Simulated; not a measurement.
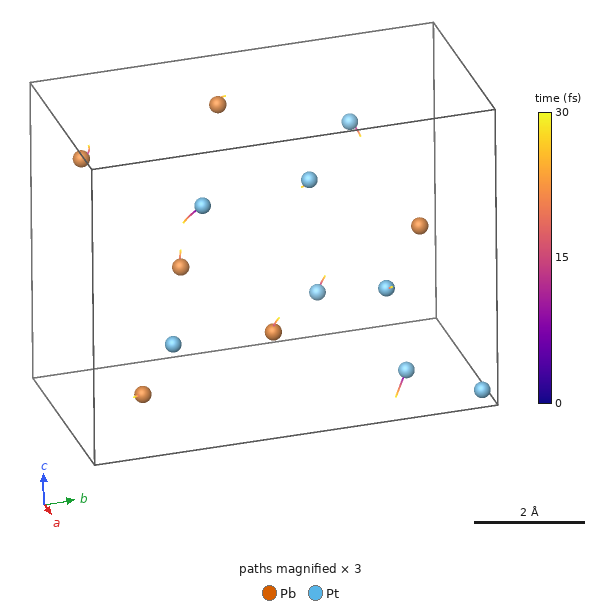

First-principles dynamics of an amorphous cell of composition Pt₄Pb₃ (14 atoms in the cell), 30 fs long. Lines trace each atom's path, coloured by time; spheres stand at the starting positions. The excursions are magnified 3 times. Seen slightly off an axis in the simulation cell.

Level of theory: DFT, PAW plane waves, PBE. Set-up: plane-wave cutoff 420 eV; k-point mesh 3 × 2 × 3; Fermi-Dirac smearing 0.05 eV; Nosé-Hoover thermostat (NVT); set temperature 1200 K; time step 1 fs.

Input file:
```yaml
crystal:
  lattice:
    - [6.24465, 0.280537, 0.070704]
    - [0.469953, 7.416844, -0.192481]
    - [-0.389521, 0.870158, 5.422506]
  atoms:
    - { symbol: Pb, position: [0.586102, 0.183604, 0.080136] }
    - { symbol: Pb, position: [0.321002, 0.320269, 0.405185] }
    - { symbol: Pb, position: [0.443312, 0.894601, 0.463576] }
    - { symbol: Pb, position: [0.264686, 0.085389, 0.802635] }
    - { symbol: Pb, position: [0.245194, 0.427378, 0.910453] }
    - { symbol: Pb, position: [0.647576, 0.498867, 0.24554] }
    - { symbol: Pt, position: [0.635057, 0.593543, 0.737303] }
    - { symbol: Pt, position: [0.943007, 0.970114, 0.040549] }
    - { symbol: Pt, position: [0.886236, 0.290662, 0.785298] }
    - { symbol: Pt, position: [0.859089, 0.748107, 0.40494] }
    - { symbol: Pt, position: [0.137097, 0.770118, 0.75128] }
    - { symbol: Pt, position: [0.939673, 0.20668, 0.349194] }
    - { symbol: Pt, position: [0.574381, 0.838365, 0.026147] }
    - { symbol: Pt, position: [0.234435, 0.671291, 0.223078] }
kpoints:
  mp_grid: { grid: [3, 2, 3] }
magnetization:
  spin_polarized: false
scf:
  occupations: { method: fermi_dirac, width: 0.05 }
hamiltonian:
  pseudopotentials: { kind: paw }
  xc: pbe
basis:
  ecutwfc: 420
md:
  timestep: 1.0
  n_steps: 30
  ensemble: nvt_nose_hoover
  temperature: 1200.0
  initial_velocities: maxwell_boltzmann
  seed: 682951
```

Command:
```bash
dft run input.yaml --threads 2 --pin off --max-ram 2560MiB --backend cpu --events-out ev --progress --plain --runs-dir out
```

> Describe the motion.

In the second half of the run the atoms are, in the root-mean-square, this far from where they began (common drift taken out): Pt 0.09 Å, Pb 0.08 Å. The run lasts only 30 fs, too short to tell vibration from diffusion.

Limits of the set-up: the k-point mesh may be coarse for a cell with partly filled bands; the periodic images lie only 5.5 Å apart, so the values are limited by the cell's size.

Cost: 12 min on 2 threads of Arm Neoverse N1, on a shared host, peak memory 0.95 GiB.
